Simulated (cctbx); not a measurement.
# Bonding in the diffraction of Al

Al, cubic, space group Fm3̄m (No. 225); a = 4.050 Å. Static structure factors of the conventional cell, from a PBE density from GPAW (a 900 eV cutoff and 21 × 21 × 21 k-points), are set against those of free spherical atoms at the same places.

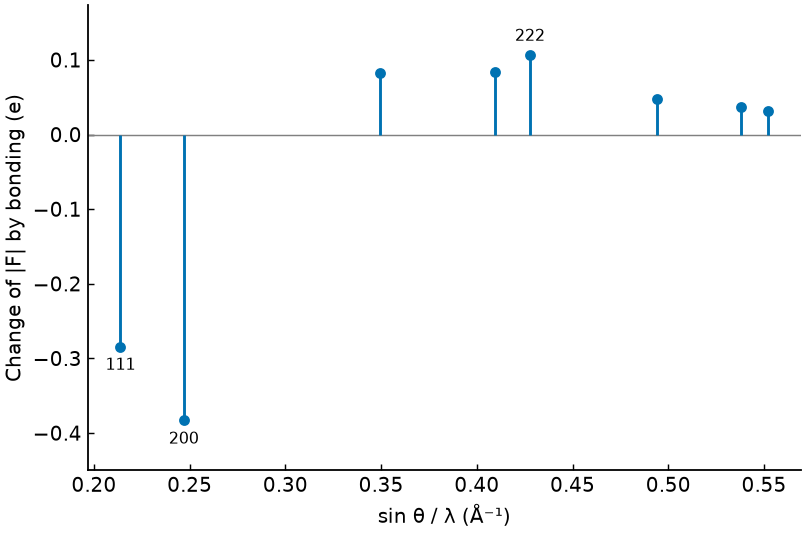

Among the reflections shown the largest change is on 200: |F| goes from 33.98 to 33.60 e, a change of −1.1 %. Past 0.35 Å⁻¹ no reflection shown changes by more than 0.11 e. Bonding rearranges the outer electrons, which are spread out and therefore scatter to small angles alone.

Values given without a source come from calculations.

Wall times in the study that this comes from, which may hold more runs than are used here (Al), on shared hosts:

| program | run | level | atoms | k-mesh | cutoff | hardware | wall time |
| --- | --- | --- | --- | --- | --- | --- | --- |
| GPAW | SCF and density | PBE | 1 | 21×21×21 | 900 eV | 4 MPI ranks of Arm Neoverse V1 | 7.4 s |
| cctbx | structure factors | – | – | – | – | 1 thread of Arm Neoverse V1 | 0.26 s |

Each time is that of one step. Some steps read the files of earlier runs, which need not all be listed here.
